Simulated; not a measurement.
**Simulated STM of V monolayer on Cr(110), started antiferromagnetic**

Wanted: filled- and empty-state images of V monolayer on Cr(110), started antiferromagnetic.

Main program and level: unnamed code; plane-wave DFT, PBE, built-in PAW, in the first sound run; inputs show where later runs differ.

## Step 1: Starting point

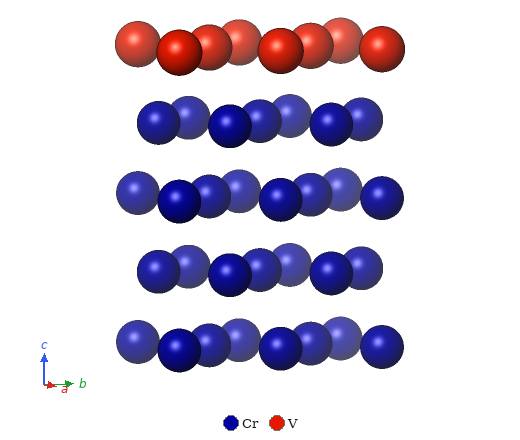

Start, viewed from the side, with the c axis up; chromium blue, vanadium red. 1×2×1 cells are drawn. Some periodic images of atoms are drawn too.

The cell holds 10 atoms: 8 Cr and 2 V. Cell: a = 4.073 Å, b = 2.880 Å, c = 25.146 Å, α = 90.0°, β = 90.0°, γ = 90.0°. Vacuum lies along c.

## Step 2: Relaxation

The structure is relaxed first, because levels and dipoles at a surface follow the positions of the outer atoms.

input.yaml

```yaml
crystal:
  lattice:
    - [4.0729350596, 0.0, 0.0]
    - [0.0, 2.88, 0.0]
    - [0.0, 0.0, 25.1458701193]
  atoms:
    - { symbol: Cr, position: [0.0, 0.0, 0.3380276745] }
    - { symbol: Cr, position: [0.5, 0.5, 0.3380276745] }
    - { symbol: Cr, position: [0.0, 0.5, 0.4190138373] }
    - { symbol: Cr, position: [0.5, 0.0, 0.4190138373] }
    - { symbol: Cr, position: [0.0, 0.0, 0.5] }
    - { symbol: Cr, position: [0.5, 0.5, 0.5] }
    - { symbol: Cr, position: [0.0, 0.5, 0.5809861627] }
    - { symbol: Cr, position: [0.5, 0.0, 0.5809861627] }
    - { symbol: V, position: [0.0, 0.0, 0.6619723255], spin: 3.0 }
    - { symbol: V, position: [0.5, 0.5, 0.6619723255], spin: -3.0 }
magnetization:
  spin_polarized: true
kpoints:
  mp_grid: { grid: [7, 10, 1] }
hamiltonian:
  xc: pbe
scf:
  occupations: { method: fermi_dirac, width: 0.1 }
  convergence: { dr2_threshold: 1.0e-08 }
efield:
  axis: 3
  dipole_correction: true
  ramp_position: 0.97
  ramp_width: 0.06
relax:
  f_tol: 0.015
  max_steps: 90
  constraints: [{ sites: [0, 1, 2, 3] }]
output:
  write_potential: true
  write_density: true
  volumetric_format: npy
```

Started as:

```console
dft run input.yaml --threads 4 --pin off --max-ram 6144MiB --backend cpu --events-out ev --progress --plain --runs-dir out
```

Numbers of over 12 decimals in the logs are rounded to 6 here.

The log of the run:

```text
Engine: dft, aarch64-unknown-linux-gnu
Pseudopotentials: kind: paw
Pseudopotential: Cr, paw, valence charge 14, recommended cutoff 420 eV (normal), Cr.paw
Pseudopotential: V, paw, valence charge 13, recommended cutoff 420 eV (normal), V.paw
Functional definition: PBE
  parameter kappa = 0.804
  parameter beta = 0.066725
  exchange = pbe_x(kappa = kappa, mu = beta*pi^2/3)
  correlation = pbe_c(beta = beta)
Crystal: 10 atoms, lattice volume = 294.962 Å³
Basis set: ecut = 420 eV, 5777 PW (Γ), exchange–correlation on 60×40×360 points (8 copies of the dense FFT grid, shifted against one another)
Bands: 87, of which v1, the nominal top of the filled ones, is band 69 counted from 1 (68 counted from 0)
Symmetry: 4 space group operations
k-points: 24 of 70
Non-local potential: Cr, projectors of the file, l = 0: 3, l = 1: 2, l = 2: 3, l = 3: 1
Non-local potential: V, projectors of the file, l = 0: 3, l = 1: 2, l = 2: 3, l = 3: 1
PAW form: soft (Blöchl's): semilocal exchange-correlation on the pseudo side does not see the compensation charge
PAW one-centre angular grid: Cr, 590 points (default); XC on 64 Gauss nodes
PAW one-centre angular grid: V, 590 points (default); XC on 64 Gauss nodes
Initial density: superposition of atomic densities (neutral atoms: chi_scale 0, normalization atom)
Starting moments: Σ|m| = 6 μB on 2 of 10 sites
Initial wavefunctions: pseudopotential atomic-orbital guess
Functional: x = pbe(κ = 0.804, μ = 0.219515), c = pbe(β = 0.066725)
SCF iter   1: F=—  HF=-32857.843070 eV  |F-HF|=—  |Δ(HF+E_count)|=         —  Δρ=7.39e-2 (↑7.39e-2 ↓7.39e-2)  dr2=9.97e1  dr2_m=1.17e0  M=-0.000 μB ∫|m|=4.265 μB  β_m=0.30  ethr=3.10e-3  p=0.000 e·Å  D=5.85e-7 V/Å  ΔV_dip=-0.00 eV  dr2_dipole=2.11e1  V_vac-E_F(+/−)=7.09/7.09 eV  ⟨swp⟩=8.4  Hψ=19388  notcnv=0
Mixer restart at iter 1: flushing history
efield: sawtooth ramp at fractional position 0.9700 (set: `efield.ramp_position`, or a place that a band, a saddle search or an elastic batch's reference lends), width 0.0600; the density the first Hamiltonian is built on has a dipole p = 0.000 e·Å; the dipole correction subtracts the counter field D = 5.85e-7 V/Å, which shifts the + side's vacuum level by -0.00 eV against the − side's; the planar-averaged density in the ramp window peaks in size at 9.8e-6 e/Å³
preconditioner: auto → LDOS  [metal: Δε(μ)=0.042 eV  Ē_g=4.549 eV  σ=0.100 eV  W_gap=0.10  n_scr=66 (ndim 8)  ℏωp=16.5 eV  f_vac=0.521  D(μ)=7.06/eV (n_scr^D=38)]
spin=Collinear: LDOS preconditioning applied to the charge; magnetization (m = ρ↑ − ρ↓) channel mixes plain (no charge-response kernel on spin).
SCF iter   2: F=—  HF=-32840.918010 eV  |F-HF|=—  |Δ(HF+E_count)|=    1.69e1  Δρ=2.73e-2 (↑2.72e-2 ↓2.73e-2)  dr2=1.68e1  dr2_m=8.64e-1  M=0.001 μB ∫|m|=4.047 μB  β_m=0.36  ethr=3.10e-3  p=0.012 e·Å  D=7.24e-3 V/Å  ΔV_dip=-0.18 eV  dr2_dipole=5.84e0  V_vac-E_F(+/−)=6.15/6.33 eV  ⟨swp⟩=3.3  Hψ=11194  notcnv=0
density mixer auto → msr1: a metal under ldos (density of states about μ 2.61 of a free-electron gas's, 66 screened modes)
SCF iter   3: F=—  HF=-32841.141254 eV  |F-HF|=—  |Δ(HF+E_count)|=   2.23e-1  Δρ=1.71e-2 (↑1.70e-2 ↓1.71e-2)  dr2=1.98e0  dr2_m=6.24e-1  M=0.001 μB ∫|m|=3.633 μB  β_m=0.52  ethr=3.10e-3  p=0.019 e·Å  D=1.19e-2 V/Å  ΔV_dip=-0.30 eV  dr2_dipole=8.01e-1  V_vac-E_F(+/−)=5.42/5.71 eV  ⟨swp⟩=3.2  Hψ=7177  notcnv=0
SCF iter   4: F=—  HF=-32842.050638 eV  |F-HF|=—  |Δ(HF+E_count)|=   9.09e-1  Δρ=8.51e-3 (↑8.51e-3 ↓8.50e-3)  dr2=3.50e-1  dr2_m=1.84e-1  M=0.001 μB ∫|m|=2.996 μB  β_m=0.73  ethr=1.43e-3  p=0.013 e·Å  D=8.24e-3 V/Å  ΔV_dip=-0.21 eV  dr2_dipole=1.79e-1  V_vac-E_F(+/−)=4.90/5.11 eV  ⟨swp⟩=5.0  Hψ=10786  notcnv=0
SCF iter   5: F=—  HF=-32842.283193 eV  |F-HF|=—  |Δ(HF+E_count)|=   2.33e-1  Δρ=7.57e-3 (↑7.54e-3 ↓7.57e-3)  dr2=2.19e-1  dr2_m=1.16e-1  M=0.001 μB ∫|m|=2.549 μB  β_m=0.76  ethr=2.54e-4  p=0.014 e·Å  D=8.43e-3 V/Å  ΔV_dip=-0.21 eV  dr2_dipole=4.79e-2  V_vac-E_F(+/−)=4.83/5.04 eV  ⟨swp⟩=3.5  Hψ=8756  notcnv=0
SCF iter   6: F=—  HF=-32842.509997 eV  |F-HF|=—  |Δ(HF+E_count)|=         —  Δρ=6.64e-3 (↑6.63e-3 ↓6.64e-3)  dr2=5.48e-2  dr2_m=1.13e-1  M=0.000 μB ∫|m|=1.847 μB  β_m=0.76  ethr=1.59e-4  p=0.002 e·Å  D=1.25e-3 V/Å  ΔV_dip=-0.03 eV  dr2_dipole=1.32e-2  V_vac-E_F(+/−)=4.82/4.85 eV  ⟨swp⟩=4.3  Hψ=9634  notcnv=0
SCF iter   7: F=—  HF=-32842.532957 eV  |F-HF|=—  |Δ(HF+E_count)|=   2.30e-2  Δρ=3.10e-3 (↑3.09e-3 ↓3.10e-3)  dr2=6.02e-2  dr2_m=1.79e-2  M=-0.000 μB ∫|m|=1.300 μB  β_m=0.88  ethr=3.97e-5  p=-0.003 e·Å  D=-2.04e-3 V/Å  ΔV_dip=0.05 eV  dr2_dipole=1.29e-2  V_vac-E_F(+/−)=4.80/4.75 eV  ⟨swp⟩=3.6  Hψ=9990  notcnv=0
SCF iter   8: F=—  HF=-32842.549449 eV  |F-HF|=—  |Δ(HF+E_count)|=   1.65e-2  Δρ=3.07e-3 (↑3.07e-3 ↓3.06e-3)  dr2=3.76e-2  dr2_m=1.63e-2  M=-0.000 μB ∫|m|=1.195 μB  β_m=0.88  ethr=3.97e-5  p=0.001 e·Å  D=8.76e-4 V/Å  ΔV_dip=-0.02 eV  dr2_dipole=7.35e-4  V_vac-E_F(+/−)=4.79/4.81 eV  ⟨swp⟩=3.6  Hψ=8501  notcnv=0
SCF iter   9: F=—  HF=-32842.556739 eV  |F-HF|=—  |Δ(HF+E_count)|=   7.29e-3  Δρ=3.91e-3 (↑3.91e-3 ↓3.91e-3)  dr2=9.70e-3  dr2_m=3.97e-2  M=-0.000 μB ∫|m|=1.272 μB  β_m=0.94  ethr=2.72e-5  p=0.001 e·Å  D=6.91e-4 V/Å  ΔV_dip=-0.02 eV  dr2_dipole=3.94e-4  V_vac-E_F(+/−)=4.84/4.85 eV  ⟨swp⟩=3.4  Hψ=9219  notcnv=0
SCF iter  10: F=—  HF=-32842.570914 eV  |F-HF|=—  |Δ(HF+E_count)|=   1.42e-2  Δρ=5.44e-3 (↑5.44e-3 ↓5.44e-3)  dr2=2.04e-3  dr2_m=7.97e-2  M=-0.000 μB ∫|m|=1.648 μB  β_m=0.97  ethr=7.03e-6  p=0.001 e·Å  D=6.36e-4 V/Å  ΔV_dip=-0.02 eV  dr2_dipole=2.36e-4  V_vac-E_F(+/−)=4.86/4.87 eV  ⟨swp⟩=3.5  Hψ=9133  notcnv=0
SCF iter  11: F=—  HF=-32842.599525 eV  |F-HF|=—  |Δ(HF+E_count)|=   2.86e-2  Δρ=7.31e-3 (↑7.31e-3 ↓7.30e-3)  dr2=5.91e-3  dr2_m=1.43e-1  M=-0.000 μB ∫|m|=2.290 μB  β_m=0.39  ethr=1.48e-6  p=0.001 e·Å  D=6.10e-4 V/Å  ΔV_dip=-0.02 eV  dr2_dipole=2.95e-6  V_vac-E_F(+/−)=4.87/4.88 eV  ⟨swp⟩=3.3  Hψ=9333  notcnv=0
SCF iter  12: F=—  HF=-32842.571256 eV  |F-HF|=—  |Δ(HF+E_count)|=   2.83e-2  Δρ=5.60e-3 (↑5.60e-3 ↓5.58e-3)  dr2=7.20e-3  dr2_m=8.29e-2  M=-0.000 μB ∫|m|=1.774 μB  β_m=0.99  ethr=1.48e-6  p=-0.001 e·Å  D=-4.89e-4 V/Å  ΔV_dip=0.01 eV  dr2_dipole=4.78e-8  V_vac-E_F(+/−)=4.82/4.81 eV  ⟨swp⟩=3.5  Hψ=9452  notcnv=0
SCF iter  13: F=—  HF=-32842.548757 eV  |F-HF|=—  |Δ(HF+E_count)|=   2.25e-2  Δρ=2.55e-3 (↑2.55e-3 ↓2.55e-3)  dr2=9.01e-3  dr2_m=1.57e-2  M=-0.000 μB ∫|m|=1.065 μB  β_m=0.60  ethr=1.48e-6  p=0.001 e·Å  D=4.75e-4 V/Å  ΔV_dip=-0.01 eV  dr2_dipole=3.00e-6  V_vac-E_F(+/−)=4.84/4.85 eV  ⟨swp⟩=3.6  Hψ=9333  notcnv=0
[...]
SCF iter   8: F=—  HF=-32842.764572 eV  |F-HF|=—  |Δ(HF+E_count)|=   7.80e-6  Δρ=2.76e-5 (↑2.65e-5 ↓2.76e-5)  dr2=4.56e-6  dr2_m=1.21e-6  M=-0.000 μB ∫|m|=9.480 μB  β_m=0.81  ethr=7.81e-9  p=-0.002 e·Å  D=-1.16e-3 V/Å  ΔV_dip=0.03 eV  dr2_dipole=4.54e-7  V_vac-E_F(+/−)=4.89/4.86 eV  ⟨swp⟩=2.5  Hψ=8168  notcnv=0
SCF iter   9: F=—  HF=-32842.764572 eV  |F-HF|=—  |Δ(HF+E_count)|=   9.18e-8  Δρ=1.84e-5 (↑1.79e-5 ↓1.84e-5)  dr2=1.19e-6  dr2_m=5.83e-7  M=-0.000 μB ∫|m|=9.476 μB  β_m=0.87  ethr=3.30e-9  p=-0.002 e·Å  D=-1.15e-3 V/Å  ΔV_dip=0.03 eV  dr2_dipole=2.24e-8  V_vac-E_F(+/−)=4.89/4.86 eV  ⟨swp⟩=3.0  Hψ=8875  notcnv=0
SCF iter  10: F=—  HF=-32842.764572 eV  |F-HF|=—  |Δ(HF+E_count)|=   2.72e-8  Δρ=1.03e-5 (↑1.03e-5 ↓9.29e-6)  dr2=6.99e-7  dr2_m=1.84e-7  M=-0.000 μB ∫|m|=9.475 μB  β_m=0.90  ethr=8.63e-10  p=-0.002 e·Å  D=-1.14e-3 V/Å  ΔV_dip=0.03 eV  dr2_dipole=2.93e-8  V_vac-E_F(+/−)=4.89/4.86 eV  ⟨swp⟩=2.8  Hψ=8509  notcnv=0
SCF iter  11: F=—  HF=-32842.764572 eV  |F-HF|=—  |Δ(HF+E_count)|=   2.36e-9  Δρ=7.36e-6 (↑7.19e-6 ↓7.36e-6)  dr2=2.80e-7  dr2_m=8.53e-8  M=-0.000 μB ∫|m|=9.474 μB  β_m=0.88  ethr=5.06e-10  p=-0.002 e·Å  D=-1.14e-3 V/Å  ΔV_dip=0.03 eV  dr2_dipole=2.71e-8  V_vac-E_F(+/−)=4.89/4.86 eV  ⟨swp⟩=2.6  Hψ=7627  notcnv=0
SCF iter  12: F=—  HF=-32842.764572 eV  |F-HF|=—  |Δ(HF+E_count)|=   1.67e-8  Δρ=3.96e-6 (↑3.96e-6 ↓3.79e-6)  dr2=1.47e-7  dr2_m=1.32e-8  M=-0.000 μB ∫|m|=9.474 μB  β_m=0.69  ethr=2.03e-10  p=-0.002 e·Å  D=-1.13e-3 V/Å  ΔV_dip=0.03 eV  dr2_dipole=5.70e-9  V_vac-E_F(+/−)=4.89/4.86 eV  ⟨swp⟩=2.8  Hψ=8732  notcnv=0
SCF iter  13: F=—  HF=-32842.764572 eV  |F-HF|=—  |Δ(HF+E_count)|=   2.35e-8  Δρ=1.45e-6 (↑1.45e-6 ↓1.41e-6)  dr2=4.63e-9  dr2_m=4.41e-9  M=0.000 μB ∫|m|=9.474 μB  β_m=0.83  ethr=1.07e-10  p=-0.002 e·Å  D=-1.13e-3 V/Å  ΔV_dip=0.03 eV  dr2_dipole=1.74e-11  V_vac-E_F(+/−)=4.89/4.86 eV  ⟨swp⟩=2.8  Hψ=7726  notcnv=0
SCF iter  14: F=—  HF=-32842.764572 eV  |F-HF|=—  |Δ(HF+E_count)|=   3.98e-9  Δρ=1.08e-6 (↑1.04e-6 ↓1.08e-6)  dr2=2.31e-8  dr2_m=4.87e-10  M=-0.000 μB ∫|m|=9.474 μB  β_m=0.85  ethr=3.36e-12  p=-0.002 e·Å  D=-1.13e-3 V/Å  ΔV_dip=0.03 eV  dr2_dipole=4.82e-9  V_vac-E_F(+/−)=4.89/4.86 eV  ⟨swp⟩=3.6  Hψ=10690  notcnv=0
SCF iter  15: F=-32842.764572 eV  HF=-32842.764572 eV  |F-HF|=1.11e-9  |Δ(HF+E_count)|=   1.09e-9  Δρ=3.61e-7 (↑3.61e-7 ↓3.46e-7)  dr2=1.25e-9  dr2_m=1.09e-10  M=0.000 μB ∫|m|=9.474 μB  ethr=3.36e-12  p=-0.002 e·Å  D=-1.13e-3 V/Å  ΔV_dip=0.03 eV  dr2_dipole=2.06e-10  V_vac-E_F(+/−)=4.89/4.86 eV  ⟨swp⟩=6.3  Hψ=25340  notcnv=0
SCF 3 converged in 15 iterations: F = -32842.764572 eV  dr2 = 1.25e-9
relax step   3: F+E_penalty+E_count = -32842.76457242 eV  Δ(F+E_penalty+E_count) = -1.679e-3 eV  max|allowed force component| = 1.338e-3 eV/Å  Δτ_max = 0.0237 Å  (15 SCF iters, accepted)
NSCF: frozen V_eff on 24 k-points
the search or the solves at the SCF's close seem to have found levels that the self-consistency loop had missed (the run counts 1). By its estimate they hold 5.38e-12 electrons. The energies and the density leave them out; if the run goes on with those levels, later outputs use occupations computed again with them
WARN: The output density's exchange-correlation potential varies sharply where the density is thin. Do not read a vacuum level from v_tot or v_xc, or from such a field of the output density. On a cell that repeats whose density bears no net charge and no dipole along the vacuum's axis use v_es (v_loc + v_h of the components); under efield.dipole_correction with no amplitude use v_es + v_field, which holds any externa [...]
an SCF from ferrimagnetic starting moments (-1.97, 1.97, 2.00, -2.00, -2.00, 2.00, -2.00, -2.00, 3.00, -3.00 Bohr magnetons, atom by atom) was not made, so that it is not known whether that order lies lower: the deck asks for what bars it, or types moments that do (magnetization.spin_polarized, in the input reference, names some of the keys), or the run goes by scf.lower_state_search: light, the default, which as a rule tries one only behind a close that has lost an order of both signs, or on which an open d or half-filled 4f shell of a PAW file has lost a moment that was set nearer to Hund's than to what is left; [rest of the remark cut]
SCF converged after 15 iterations
Magnetization: 0.0000 μB (69.0000 up, 69.0000 down)
Absolute magnetization: 9.4737 μB (∫|ρ↑−ρ↓|, with the PAW one-centre terms)
Spin contamination: 2.2780 ħ² per cell (⟨S²⟩ above its minimum at these occupations)
Per-site moments (μB) at R_I (Å): [(-1.850280, 1.028838), (1.850280, 1.028838), (1.091746, 1.020554), (-1.091746, 1.020554), (-0.815788, 1.017371), (0.815788, 1.017371), (0.525838, 1.017371), (-0.525838, 1.017371), (-0.063557, 1.028838), (0.063557, 1.028838)]
Free energy (F): -32842.764572 eV
Harris-Foulkes:  -32842.764572 eV  (|F-HF|=1.11e-9)
Internal energy: -32842.482176 eV  (E = F + TS)
E sigma→0 (E₀):  -32842.623374 eV
Entropy (-TS):   -0.282397 eV (-28.240 meV/atom)
Fermi energy:    4.858185 eV
Dipole field:    D = -0.001147 V/Å  (p = -0.001870 e·Å, saw-weighted, corrected)
Work function:   Φ+ = 4.8875 eV   Φ− = 4.8587 eV
Levels:          The Fermi level and band energies are counted from a zero that moves with the ramp; work functions are not
--- Per-component energies (eV) ---
  E_band       = -3365.679599
  E_kinetic    = 3413.835880
  E_local      = -237936.744854  (includes V_loc(G=0)·N_el)
  E_nonlocal   = 546.705986
  E_hartree    = 117341.454580
  E_xc         = -1376.083977
  E_vxc        = -1753.021800  (∫ρ·V_xc dr)
  E_paw        = -11790.589454  (= ΣΔE_a)
  E_vpaw       = -2319.355272  (= ΣTr[D̂ρ^β])
  E_aug_tail   = 0.003461  (compensation charges beyond the density's cutoff)
  E_efield     = 0.000001  (sawtooth field / dipole correction)
  E_vefield    = -0.013753  (∫n·V_field dr)
  E_ewald      = 96958.936201
  E_smearing   = -0.282397  (= −TS)
  E_closure    = 0.000000  (closes the sum)
  Σ components = -32842.764572   (vs F -32842.764572, Δ=0.00e0)
--- Forces (eV/Å), atoms counted from 1 ---
  atom   1  Cr     0.00000000     0.00000000     0.25571670
  atom   2  Cr     0.00000000     0.00000000     0.25571703
  atom   3  Cr    -0.00000000     0.00000000    -0.25703316
  atom   4  Cr    -0.00000000     0.00000000    -0.25703335
  atom   5  Cr    -0.00000000     0.00000000    -0.00035865
  atom   6  Cr    -0.00000000     0.00000000    -0.00035875
  atom   7  Cr     0.00000000     0.00000000     0.00133190
  atom   8  Cr     0.00000000     0.00000000     0.00133779
  atom   9  V      0.00000000     0.00000000     0.00034763
  atom  10  V      0.00000000     0.00000000     0.00034961
  max |Σ_I F_I| component: 1.68e-5 eV/Å
--- Band table (eV; the first three rows and the last of 48) ---
  k-point 0 ↑: bands = [... 65 lower, 4.2856, 4.5178, 4.8866, 5.2052, 5.4376, 5.6257, 5.6909, 5.7404, ... 14 higher]
  k-point 1 ↑: bands = [... 65 lower, 4.2948, 4.4592, 4.7262, 5.1698, 5.3623, 5.3713, 5.7698, 5.8743, ... 14 higher]
  k-point 2 ↑: bands = [... 65 lower, 4.1707, 4.4894, 4.5444, 4.8669, 5.1146, 5.1159, 5.6704, 5.7025, ... 14 higher]
  k-point 23 ↓: bands = [... 65 lower, 4.8115, 5.3203, 5.4627, 5.7019, 5.8109, 5.8629, 5.9183, 6.0026, ... 14 higher]
--- Relaxed structure (3 steps of the walk, 3 accepted, 0 SCFs on fresh bases) ---
  F+E_penalty+E_count = -32842.76457242 eV   max|allowed force component| = 1.338e-3 eV/Å
  atoms:
    - { symbol: Cr, position: [0.0, 0.0, 0.338028] }
    - { symbol: Cr, position: [0.5, 0.5, 0.338028] }
    - { symbol: Cr, position: [0.0, 0.5, 0.419014] }
    - { symbol: Cr, position: [0.5, 0.0, 0.419014] }
    - { symbol: Cr, position: [-1.0077048820127835e-18, 0.0, 0.499020] }
    - { symbol: Cr, position: [0.5, 0.5, 0.499020] }
    - { symbol: Cr, position: [-2.4036978108544575e-18, 0.5, 0.578648] }
    - { symbol: Cr, position: [0.5, 0.0, 0.578648] }
    - { symbol: V, position: [-2.3682120945736367e-18, 0.0, 0.659669] }
    - { symbol: V, position: [0.5, 0.5, 0.659669] }
```

Wall time 4.6 min (4 threads of Arm Neoverse V2, shared host); peak memory 1.5 GiB; 18 min of CPU time.

Step by step:

```tsv
step	energy less that of the first step (eV)	largest force component (eV/Å)
1	0.0000	0.2009
2	-0.0088	0.0815
3	-0.0105	0.0013
```

Forces are held to the 4 operations that the run works with; a distortion that breaks them can't arise in this run.

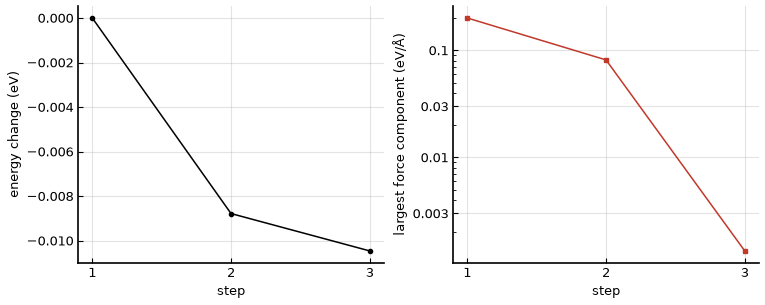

Energy and largest force along the relaxation.

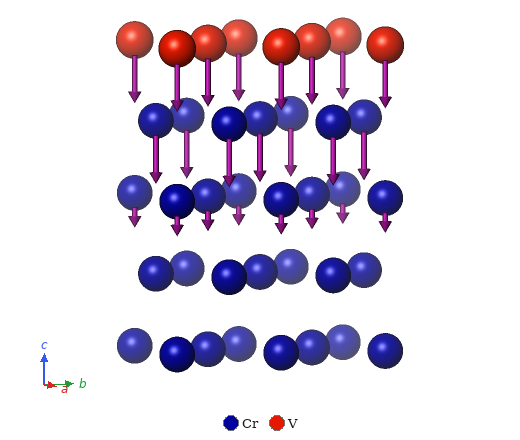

Displacements in the relaxation, exaggerated; the longest in the cell stands for 0.06 Å. 1×2×1 cells are drawn. Some periodic images of atoms are drawn too.

The atoms that moved most (Å):

```tsv
atom	dx	dy	dz	length
Cr8	0.000	0.000	-0.059	0.059
Cr7	0.000	0.000	-0.059	0.059
V10	0.000	0.000	-0.058	0.058
V9	0.000	0.000	-0.058	0.058
Cr6	0.000	0.000	-0.025	0.025
Cr5	0.000	0.000	-0.025	0.025
```

The relaxed structure:

```cif
data_structure
_symmetry_space_group_name_H-M 'P 1'
_symmetry_Int_Tables_number 1
_cell_length_a 4.0729
_cell_length_b 2.8800
_cell_length_c 25.1459
_cell_angle_alpha 90.000
_cell_angle_beta 90.000
_cell_angle_gamma 90.000
_cell_volume 294.96
loop_
_atom_site_label
_atom_site_type_symbol
_atom_site_fract_x
_atom_site_fract_y
_atom_site_fract_z
_atom_site_occupancy
Cr1 Cr 0.00000 0.00000 0.33803 1
Cr2 Cr 0.50000 0.50000 0.33803 1
Cr3 Cr 0.00000 0.50000 0.41901 1
Cr4 Cr 0.50000 0.00000 0.41901 1
Cr5 Cr 0.00000 0.00000 0.49902 1
Cr6 Cr 0.50000 0.50000 0.49902 1
Cr7 Cr 0.00000 0.50000 0.57865 1
Cr8 Cr 0.50000 0.00000 0.57865 1
V9 V 0.00000 0.00000 0.65967 1
V10 V 0.50000 0.50000 0.65967 1
```

This step gave:

```yaml
energy_at_zero_smearing: -32842.6234 eV
work_function_upper_face: 4.888 eV
work_function_lower_face: 4.859 eV
dipole_along_the_normal: -0.001870 e·Å
step_between_the_vacuum_levels: 0.02885 eV
```

Site moment by atom:

```tsv
atom	site moment (μB)
Cr1	-1.85
Cr2	1.85
Cr3	1.09
Cr4	-1.09
Cr5	-0.82
Cr6	0.82
Cr7	0.53
Cr8	-0.53
V9	-0.06
V10	0.06
```

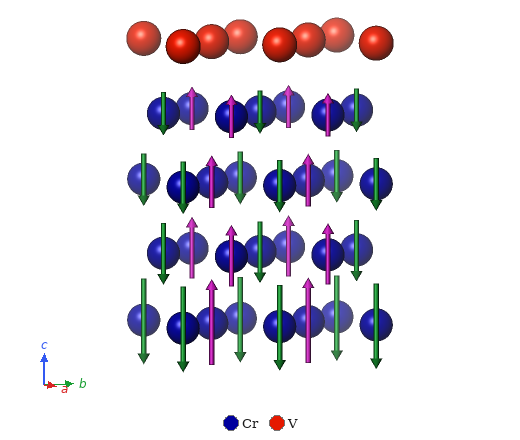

Site moment as arrows, the longest 1.85 μB. Up and down stand for the sign. Arrows give size and sign along the axis of quantisation, drawn up and down the page. Each arrow also spans its atom, so small moments look longer than they are. The two directions have two colours. 1×2×1 cells are drawn. Some periodic images of atoms are drawn too.

The relaxation took 3 steps and lowered the energy by 0.010 eV; the largest force on the free atoms ends at 0.0013 eV/Å.

The work function of the upper face is 4.89 eV.

(Part 1 of 3 ends here.)

[Logs are printed without paths, hosts, clocks, repeated set-up lines and the standing remarks that a program may print on its own settings, such as how far it seeks lower states.]

[Hosts, paths, dates, database ids (printed as entryN), source tags and the programs' standing remarks are cut or masked in the printed files.]
